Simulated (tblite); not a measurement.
# Molecular dynamics of C3H7NO

C3H7NO, computed with GFN2-xTB Langevin dynamics, gas phase (tblite 0.8.0).

It belongs to a series of runs on one base structure; here: H on C replaced by CH=NMe.

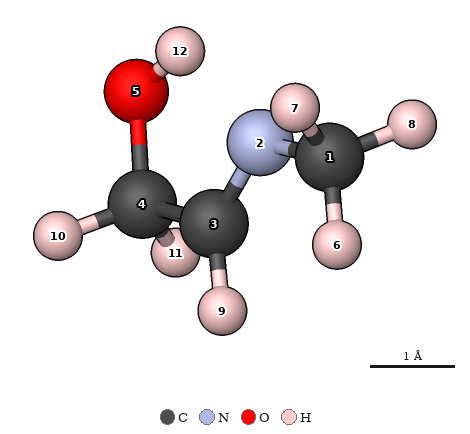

**Figure 1.** The input geometry (ball-and-stick view, seen at a tilt; atoms are numbered from 1 in the order of the input).

**Input file**
```
{"job": {"kind": "md", "xc": "GFN2-xTB", "basis": "xTB", "temperature": 400, "steps": 2000, "every": 50}, "charge": 0, "multiplicity": 1}
C      1.937116     0.345934    -0.117289
N      0.516490     0.395326    -0.244274
C     -0.221380    -0.459897     0.302618
C     -1.702128    -0.367708     0.140685
O     -2.094288     0.717287    -0.650515
H      2.293106    -0.492838     0.494900
H      2.271877     1.286541     0.321326
H      2.365020     0.274484    -1.117844
H      0.147656    -1.296977     0.910707
H     -2.163155    -0.283279     1.137440
H     -2.070052    -1.302224    -0.310358
H     -1.279062     1.182666    -0.893422
```

The first line tells a small driver script what to run in tblite; the rest is the geometry in Å.

Hardware: 1 CPU thread, shared host.

Command:
```bash
OMP_NUM_THREADS=1 python <driver script> task.json out
```

**Log**
```
t/fs     T/K      E/eV
    0.0   348.7   -461.07534
   25.0   260.5   -460.68427
   50.0   334.0   -460.58901
   75.0   356.9   -460.64565
  100.0   397.1   -460.74758
  125.0   389.6   -460.55948
  150.0   332.1   -460.53148
  175.0   447.3   -460.61664
  200.0   299.1   -460.44608
  225.0   257.8   -460.42819
  250.0   429.2   -460.60715
  275.0   428.7   -460.66556
  300.0   510.2   -460.62511
  325.0   372.6   -460.49537
  350.0   399.8   -460.34317
  375.0   367.6   -460.62521
  400.0   327.0   -460.60033
  425.0   365.4   -460.66784
  450.0   308.9   -460.43447
  475.0   357.0   -460.69366
  500.0   339.6   -460.72032
  525.0   350.1   -460.79017
  550.0   299.8   -460.74939
  575.0   337.8   -460.62167
  600.0   353.7   -460.70087
  625.0   394.6   -460.62480
  650.0   482.9   -460.68901
  675.0   325.6   -460.33730
  700.0   525.4   -460.73060
  725.0   370.2   -460.48694
  750.0   318.4   -460.49820
  775.0   408.0   -460.59013
  800.0   447.6   -460.63222
  825.0   392.6   -460.50639
  850.0   325.4   -460.69742
  875.0   269.8   -460.53905
  900.0   306.0   -460.67089
  925.0   341.2   -460.64243
  950.0   351.2   -460.66833
  975.0   276.8   -460.52270
 1000.0   308.0   -460.67374
```

**Trajectory as extended XYZ (Å, eV, eV/Å), 18 of the 41 frames kept, from step=0 to step=40**
```
12
Properties=species:S:1:pos:R:3:forces:R:3 step=0 time_fs=0.0 energy=-461.07534 temperature=348.7
C     1.9371    0.3459   -0.1173   -0.0035   0.0008  -0.0014
N     0.5165    0.3953   -0.2443   -0.0026  -0.0021   0.0025
C    -0.2214   -0.4599    0.3026   -0.0002  -0.0057   0.0001
C    -1.7021   -0.3677    0.1407    0.0014   0.0008   0.0015
O    -2.0943    0.7173   -0.6505   -0.0013   0.0020   0.0016
H     2.2931   -0.4928    0.4949   -0.0019  -0.0009   0.0022
H     2.2719    1.2865    0.3213    0.0027   0.0040   0.0020
H     2.3650    0.2745   -1.1178    0.0020   0.0020  -0.0042
H     0.1477   -1.2970    0.9107    0.0004  -0.0027   0.0010
H    -2.1632   -0.2833    1.1374   -0.0003  -0.0025   0.0024
H    -2.0701   -1.3022   -0.3104    0.0001   0.0034   0.0005
H    -1.2791    1.1827   -0.8934    0.0031   0.0009  -0.0083
12
Properties=species:S:1:pos:R:3:forces:R:3 step=2 time_fs=50.0 energy=-460.58901 temperature=334.0
C     1.8890    0.3945   -0.1109   -0.0397  -0.9776   0.0342
N     0.4350    0.5315   -0.1598    0.8497  -0.7401   0.7604
C    -0.3006   -0.3633    0.3720    1.0890   1.0353  -0.9921
C    -1.7638   -0.2154    0.2636   -0.8274  -0.8000  -0.5886
O    -2.1345    0.9067   -0.5483    1.1012  -1.1803   0.7340
H     2.2069   -0.6267    0.3223   -0.3829   1.4691   0.1177
H     2.2961    1.2904    0.4248   -0.2807  -1.0326  -0.3505
H     2.3485    0.3355   -1.1144   -0.5634   0.5415   0.1670
H     0.0653   -1.3515    0.6546    0.1418   0.0854   0.5812
H    -2.2924   -0.1953    1.2546    0.4074   0.1152  -0.8009
H    -1.9768   -1.2567   -0.2116   -0.6583   1.4232   0.2246
H    -1.2450    1.2140   -0.8620   -0.8367   0.0608   0.1130
12
Properties=species:S:1:pos:R:3:forces:R:3 step=5 time_fs=125.0 energy=-460.55948 temperature=389.6
C     1.5898    0.4447   -0.0981   -1.3123   1.1717  -1.1148
N     0.1662    0.6968   -0.0488   -0.0646  -0.9178   0.1704
C    -0.6550   -0.2524    0.0993   -0.7420   0.6601  -0.2504
C    -2.1238    0.2311    0.3207    2.0855  -0.5715  -3.2262
O    -2.3000    1.5503   -0.0470    0.8096   1.5455   0.1212
H     1.7577   -0.5729    0.0017    0.6977  -2.1886  -0.2006
H     1.9523    0.9128    0.7690    0.8545   0.9375   0.9929
H     2.0391    0.8720   -1.0099   -0.2512  -0.1463   0.4311
H    -0.4646   -1.3813    0.0134   -0.0855   1.3969   0.3676
H    -2.3920    0.0630    1.2914   -0.7377  -0.5695   2.7323
H    -2.7385   -0.3507   -0.3725   -0.2447  -0.1806   0.1300
H    -1.4678    2.0958    0.1164   -1.0093  -1.1374  -0.1535
12
Properties=species:S:1:pos:R:3:forces:R:3 step=7 time_fs=175.0 energy=-460.61664 temperature=447.3
C     1.4050    0.3400   -0.1950    0.1156  -1.5975   2.5380
N     0.0623    0.6954   -0.0021    0.2958   2.2152   0.4382
C    -0.8402   -0.0921    0.2564   -1.4969  -2.2552  -0.3548
C    -2.2908    0.2980    0.3292    1.7382   0.9835  -0.5418
O    -2.3599    1.6904    0.3804   -0.5125   1.2416   0.1804
H     1.5717   -0.7951   -0.0220   -0.0304   1.2964  -0.8033
H     1.9821    0.8406    0.6184   -0.1447  -0.1064  -0.7332
H     1.5990    0.7470   -1.1332    1.1006   0.1614  -1.4773
H    -0.6753   -1.1721    0.1550    0.0107  -0.4641   0.4933
H    -2.8117   -0.1175    1.1791   -0.1307  -0.2053   0.1871
H    -2.6939   -0.0582   -0.6247   -0.4596  -0.1947  -0.0302
H    -1.5191    2.1612    0.1555   -0.4862  -1.0748   0.1035
12
Properties=species:S:1:pos:R:3:forces:R:3 step=9 time_fs=225.0 energy=-460.42819 temperature=257.8
C     1.4387    0.4135   -0.2536   -2.9098  -0.4657  -0.2299
N    -0.0174    0.6295    0.0049    0.2941   0.2164   0.2723
C    -0.8958   -0.1676    0.4493    0.6907   1.4756  -0.7517
C    -2.3526    0.3072    0.4554    0.2118   0.7389   1.2517
O    -2.5642    1.6989    0.8322    2.2146  -0.3740  -0.8492
H     1.7491   -0.5988   -0.0172    0.0137  -0.4930  -0.5287
H     1.9482    1.0148    0.4598    0.4552   1.0129  -0.0353
H     1.4646    0.7109   -1.3315    0.7373  -0.2816   1.1082
H    -0.6630   -1.1887    0.6771   -0.2046  -0.8126   0.3338
H    -2.9920   -0.2551    1.1975    0.6722   0.2712  -0.9207
H    -2.6587    0.1406   -0.5853   -0.4310   0.0457   0.1375
H    -1.7006    2.2272    0.6464   -1.7443  -1.3339   0.2120
12
Properties=species:S:1:pos:R:3:forces:R:3 step=12 time_fs=300.0 energy=-460.62511 temperature=510.2
C     1.2257    0.6557   -0.1775   -0.3186   2.1875   1.8416
N    -0.1395    0.7434    0.2531   -0.1754  -1.4041  -0.6361
C    -0.8303   -0.2790    0.5188   -0.7526   0.8553   0.5649
C    -2.2559    0.0035    0.9363   -0.9364   0.1907  -1.3333
O    -2.6891    1.3780    0.7849    1.0196  -1.9809   0.3017
H     1.7523   -0.2305    0.1447    0.2978  -0.0268   0.2915
H     1.5944    1.6707    0.2003    0.4434  -1.5104  -0.1717
H     1.2658    0.7522   -1.2181   -0.0474  -0.0902  -1.6612
H    -0.5489   -1.3443    0.6704    0.2290   0.5924  -0.4287
H    -2.3071   -0.3502    1.9374   -0.3209   0.0521   1.3388
H    -2.9783   -0.6368    0.3734    0.4470   0.2992   0.0483
H    -1.8318    1.7398    0.5422    0.1144   0.8351  -0.1559
12
Properties=species:S:1:pos:R:3:forces:R:3 step=14 time_fs=350.0 energy=-460.34317 temperature=399.8
C     0.9400    0.7577   -0.2005    1.2532   0.8116  -3.0117
N    -0.2781    0.8044    0.4581   -0.2315  -1.4376   0.0647
C    -0.8385   -0.2982    0.7230   -1.0947   0.4200   0.2757
C    -2.3261   -0.1295    1.0136    0.5551  -2.2495  -0.4791
O    -2.7901    1.1114    0.6640    1.2907   1.7105   1.8183
H     1.3004   -0.2486   -0.4834   -0.0546   0.0803   0.3742
H     1.7262    1.3156    0.2673    0.3646   0.2302   0.6295
H     0.8414    1.3120   -1.2428   -0.1746  -0.8002   1.6741
H    -0.4831   -1.3816    0.6150   -0.0165   1.4548   0.0324
H    -2.6136   -0.5873    1.9968    0.0842   0.8873  -0.1523
H    -2.7338   -0.8491    0.2832   -0.4417   0.1002  -0.0505
H    -2.1149    1.7648    1.1050   -1.5343  -1.2077  -1.1754
12
Properties=species:S:1:pos:R:3:forces:R:3 step=16 time_fs=400.0 energy=-460.60033 temperature=327.0
C     1.0875    0.7579    0.0471    0.7846  -0.9907   0.8623
N    -0.3211    0.7610    0.3127    0.5469  -0.9292   0.4247
C    -0.8469   -0.2629    0.8431   -0.8576   0.6669  -1.3423
C    -2.2950   -0.1419    1.2447    0.3493   1.0276   1.0161
O    -2.9212    1.0993    0.9116    2.2492   0.2681  -1.5051
H     1.6113   -0.2715   -0.1585   -1.1100   1.4888   0.2375
H     1.5391    1.1601    0.9771    0.0370  -0.2366  -0.3219
H     1.3299    1.4737   -0.7087   -0.0119   0.1701  -0.6984
H    -0.3727   -1.2554    0.8612   -0.0847   0.2276   0.4341
H    -2.2722   -0.2636    2.3577   -0.1735   0.3252  -0.3403
H    -2.9355   -0.9204    0.9014   -0.2885  -0.9231  -0.6245
H    -2.2882    1.5528    0.2038   -1.4408  -1.0948   1.8579
12
Properties=species:S:1:pos:R:3:forces:R:3 step=19 time_fs=475.0 energy=-460.69366 temperature=357.0
C     1.2097    0.4079    0.3058    0.1004  -1.7929  -0.9032
N    -0.1771    0.5585    0.5099   -2.0489  -0.4381   1.3113
C    -0.9129   -0.3651    1.0385    0.5590   2.4752  -1.2130
C    -2.3812   -0.1381    1.3236    0.1473  -0.7700  -0.1624
O    -2.7260    1.2041    1.1791   -2.0035  -0.9947   0.5505
H     1.5515   -0.5483    0.7254    0.1219  -0.5186  -0.4122
H     1.8675    1.0879    0.7739   -0.0047   1.4857   0.5607
H     1.4087    0.4623   -0.7870   -0.1115  -0.1361   0.5678
H    -0.5303   -1.3125    1.2825    0.5338  -1.3928   0.4325
H    -2.6081   -0.4817    2.3766    0.2554   0.2795  -0.7226
H    -3.0196   -0.8238    0.6433    0.7900   0.9404   0.6418
H    -1.9729    1.6732    0.9070    1.6608   0.8625  -0.6511
12
Properties=species:S:1:pos:R:3:forces:R:3 step=21 time_fs=525.0 energy=-460.79017 temperature=350.1
C     1.3048    0.1036    0.5664    1.7333   0.4918   1.4592
N    -0.0416    0.3961    0.9216    0.2089  -0.1271  -0.9216
C    -0.8788   -0.5275    1.0227   -0.4255  -0.0442   0.8832
C    -2.3311   -0.2237    1.2205    0.1802   1.0413   0.3600
O    -2.6463    1.1475    0.9511    0.0994  -0.7782   0.1592
H     1.8022   -0.8510    0.9421   -1.0264   0.7020  -0.2745
H     1.8889    0.9462    1.0055   -0.1038  -0.4641  -0.1243
H     1.5139    0.1677   -0.4865   -0.4369  -0.0671  -0.5603
H    -0.5935   -1.5781    1.0223   -0.1089  -0.3418  -0.0903
H    -2.7495   -0.4886    2.2175    0.5757   0.1659  -0.1968
H    -2.8382   -0.8700    0.5347   -0.6835  -0.3176  -0.7848
H    -1.8170    1.6272    0.7998   -0.0126  -0.2611   0.0912
12
Properties=species:S:1:pos:R:3:forces:R:3 step=24 time_fs=600.0 energy=-460.70087 temperature=353.7
C     1.3389   -0.0381    0.7596   -0.8013  -0.3250   0.6559
N    -0.0847    0.2584    0.7947    1.5159   0.5672  -0.2617
C    -0.9956   -0.5299    1.0825    0.8640  -2.1545   0.2183
C    -2.3504   -0.0933    1.0871   -2.9824   0.1304  -0.3075
O    -2.5942    1.1446    0.4739   -1.1823  -0.7384   0.4102
H     1.5391   -1.1060    0.6534   -0.0093  -0.2266   0.2977
H     1.7767    0.3377    1.7143   -0.1608  -0.1548  -0.8512
H     1.7645    0.4294   -0.1148    0.1099   0.5191   0.0108
H    -1.0049   -1.6436    1.3236    0.9498   0.7778  -0.0681
H    -2.7278   -0.0878    2.1096    0.0093   0.3013   0.6371
H    -3.0018   -0.8869    0.6418    0.2628   0.4204  -0.3185
H    -1.7277    1.4564    0.3117    1.4243   0.8831  -0.4229
12
Properties=species:S:1:pos:R:3:forces:R:3 step=26 time_fs=650.0 energy=-460.68901 temperature=482.9
C     1.2612   -0.1300    0.7016    0.8892   0.0650   0.0199
N    -0.0673    0.2432    0.7358   -2.1130   0.1040  -0.2518
C    -0.9953   -0.5354    1.0384   -2.0224   0.3860   0.2219
C    -2.4733   -0.0244    0.9615    0.9257   0.8198  -1.1774
O    -2.6083    1.1600    0.1606    1.3113   0.1448   0.5883
H     1.5247   -1.1281    1.0234   -0.1496  -0.6845   0.2921
H     1.7085    0.5844    1.3770    0.9264   0.2906  -0.2130
H     1.5395   -0.0362   -0.3430    0.6209   0.3667  -0.0330
H    -0.8648   -1.5619    1.4120   -0.0483   0.0483  -0.1416
H    -2.8890    0.2255    1.9316    0.1411  -0.3194   0.5622
H    -3.1577   -0.6711    0.4191    0.2190  -0.7618   0.3174
H    -1.7918    1.6956    0.3118   -0.7001  -0.4595  -0.1850
12
Properties=species:S:1:pos:R:3:forces:R:3 step=28 time_fs=700.0 energy=-460.73060 temperature=525.4
C     1.2403   -0.0455    0.5988   -0.2665   0.4875   0.0406
N    -0.2043    0.2703    0.5728    2.3740  -0.2830  -0.0176
C    -1.0280   -0.5711    0.9909   -0.9976   0.7300   0.1227
C    -2.4328   -0.0625    0.8885   -1.1559   0.1151  -0.1615
O    -2.5282    1.2295    0.3613    1.1703   0.6568  -0.7011
H     1.6283   -0.2628    1.6239   -0.4497   0.0171  -0.7607
H     1.8525    0.7797    0.1726   -0.7151  -0.2390   0.3611
H     1.3764   -0.8918   -0.0689    0.2523  -0.2904   0.1748
H    -0.8622   -1.5266    1.4923    0.1231  -0.0099  -0.1834
H    -2.8947    0.0391    1.8827    0.0933  -0.5385   0.0887
H    -3.1088   -0.6873    0.2482    0.5721  -0.1516   0.5030
H    -1.6266    1.4931    0.0040   -1.0005  -0.4942   0.5334
12
Properties=species:S:1:pos:R:3:forces:R:3 step=31 time_fs=775.0 energy=-460.59013 temperature=408.0
C     1.4311    0.1956    0.3314    0.6666  -0.7548  -0.3145
N     0.0296    0.3970    0.2776   -0.2290   1.4166  -1.2245
C    -0.7824   -0.2642    0.9294   -1.3962  -1.5445   1.9330
C    -2.3086   -0.1098    0.9758    0.1522   1.2222   0.0776
O    -2.7100    1.1621    0.4037    1.2489  -0.9234  -0.5088
H     1.8315    0.4304    1.3107    0.0736   0.2310   0.2444
H     1.9237    0.8050   -0.4305   -0.1979   0.1223   0.1454
H     1.7315   -0.8541    0.1319   -0.2960   0.2438   0.0855
H    -0.4337   -1.0476    1.6398   -0.2006  -0.1376  -0.1482
H    -2.7233    0.0288    2.0190    0.7868  -0.8872  -0.6020
H    -2.7742   -1.0427    0.5054    0.3624   1.3543   0.2648
H    -1.8512    1.5848    0.1442   -0.9707  -0.3428   0.0474
12
Properties=species:S:1:pos:R:3:forces:R:3 step=33 time_fs=825.0 energy=-460.50639 temperature=392.6
C     1.3448    0.3210    0.1208   -1.7215   0.5919  -0.3767
N    -0.1033    0.5292    0.4310    1.0623  -1.8142   0.2227
C    -0.8083   -0.4979    0.7688    2.7502   1.4594  -0.3652
C    -2.1466   -0.1512    1.2108   -0.1521  -0.9776   2.2288
O    -2.7219    0.8784    0.5596   -0.0432   1.4592  -0.5615
H     2.0358    0.8429    0.8014   -0.6985   0.1054  -0.3430
H     1.4543    0.6480   -0.9279    0.2693   0.0802   0.5463
H     1.5306   -0.7263    0.1810    0.4832  -0.9394  -0.0013
H    -0.3914   -1.5380    0.8899   -0.4298   0.8364  -0.0921
H    -2.0403   -0.0324    2.3615   -0.0526   0.4858  -0.9371
H    -2.7959   -0.9695    1.1586   -1.2426  -1.6731  -0.3225
H    -1.9607    1.3384    0.1649   -0.2248   0.3860   0.0016
12
Properties=species:S:1:pos:R:3:forces:R:3 step=35 time_fs=875.0 energy=-460.53905 temperature=269.8
C     1.2149    0.3459    0.0752    2.2861   0.8199   0.1840
N    -0.0049    0.4213    0.7011   -1.5827   0.4741   0.3431
C    -0.7404   -0.5723    0.7381   -1.4634  -1.3286   0.1545
C    -2.1340   -0.4463    1.3397   -0.7468  -0.0199  -1.2730
O    -2.8569    0.7438    0.8817    1.4619  -1.3668   1.0847
H     1.6943    1.2262    0.5083    0.9532  -0.0349  -0.3286
H     1.0731    0.5301   -0.9756    0.1337  -0.0383  -0.5778
H     1.8470   -0.5611    0.2295   -0.5692   0.2908  -0.1044
H    -0.3744   -1.5630    0.3727   -0.4932   0.2170   0.2514
H    -1.9403   -0.5324    2.4179   -0.5688   0.4808   0.0858
H    -2.8247   -1.2596    1.0233    0.6547   0.2257   0.2458
H    -2.1898    1.4359    0.9250   -0.0655   0.2803  -0.0656
12
Properties=species:S:1:pos:R:3:forces:R:3 step=38 time_fs=950.0 energy=-460.66833 temperature=351.2
C     1.3748    0.4303    0.3751   -0.4482   1.4563   0.0877
N    -0.0899    0.3581    0.5711    1.4035   0.2712   0.8712
C    -0.6483   -0.6915    1.0060    1.1815   1.0083  -1.0309
C    -2.0971   -0.6799    1.2633    0.1513  -0.2850   0.0438
O    -2.6539    0.5652    1.4482    0.1006   0.6278  -0.6560
H     1.9743    0.6319    1.3110   -1.1517   0.0935  -0.5610
H     1.5628    1.3021   -0.3265   -0.2265  -1.0371   0.7445
H     1.8338   -0.4586   -0.0008   -0.0311  -0.7674  -0.5838
H    -0.1208   -1.6323    0.9914    0.0763  -0.6742   0.4826
H    -2.3339   -1.2261    2.1373   -0.1424  -0.8867   1.1516
H    -2.4961   -1.2449    0.4306   -0.7412  -0.1820  -0.7078
H    -2.1314    1.1232    0.8515   -0.1721   0.3752   0.1583
12
Properties=species:S:1:pos:R:3:forces:R:3 step=40 time_fs=1000.0 energy=-460.67374 temperature=308.0
C     1.2976    0.3387    0.5830    0.3846   0.2118   0.8944
N    -0.1010    0.2209    0.6868   -0.3595   0.4015  -0.0297
C    -0.6982   -0.8673    0.8300    1.0362  -1.2004   1.2154
C    -2.1370   -0.8591    1.1744   -1.1180   0.4151   0.4983
O    -2.5570    0.5090    1.3864    0.6442  -1.4857  -0.4741
H     1.7568    0.3988    1.5688   -0.2288  -0.0731   0.5775
H     1.5126    1.2921    0.1707    0.2530   0.7529  -0.9257
H     1.8251   -0.4655    0.1203    0.1679  -0.6782  -0.7926
H    -0.1226   -1.8256    0.9770   -0.6202   0.3599  -0.4995
H    -2.3437   -1.4423    2.1454    0.2677   0.5440  -1.3609
H    -2.6866   -1.3164    0.3071    0.0165   0.2550   0.7808
H    -1.7172    0.9541    1.1538   -0.4436   0.4971   0.1161
```

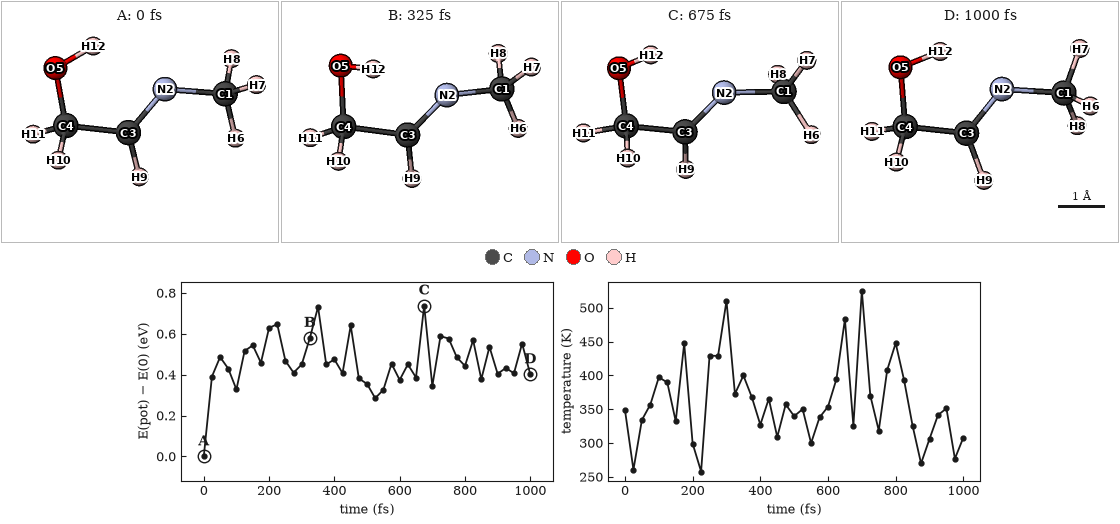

**Figure 2.** Frames of the molecular dynamics (ball-and-stick, seen at a tilt) above the curves, on which the letters mark them. The trajectory kept here has 41 frames over 1000 fs. The temperature starts at 349 K, ranges from 258 to 525 K and averages 358 K over the second half. The potential energy ends 0.402 eV above its first value. After an unweighted best fit of the last frame on the first, the root-mean-square displacement is 0.67 Å, and H6 has moved furthest (1.28 Å).

**Key numbers**

- outcome: finished
- mean temperature over the second half: 358 K
- trajectory: 41 frames kept, 1000 fs
- wall time: 18 s
- peak memory: 0.18 GiB

Hardware used: one thread of Intel Xeon at 2.5 GHz. The machine was shared with other jobs.
